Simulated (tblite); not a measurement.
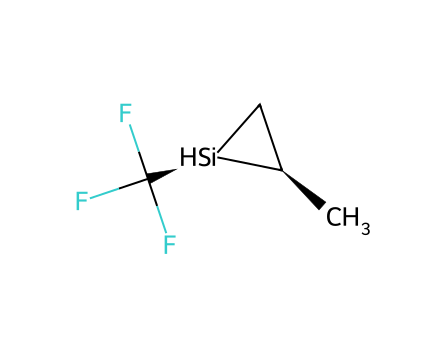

Figure made from data computed with tblite.

A structural formula.

Question: Transcribe the drawing into SMILES.

Answer: C[C@@H]1C[Si@@H]1C(F)(F)F

Question: What is the molecular formula?

Answer: C4H7F3Si.

Question: An optimisation with GFN2-xTB gave a structure of which point group?

Answer: C1.

The GFN2-xTB harmonic vibrations run behind this (15 atoms in its input) took 0.81 s (wall time) on one thread of Arm Neoverse N1, with a peak memory of 0.18 GiB. The host was shared with other jobs, which can slow a run.
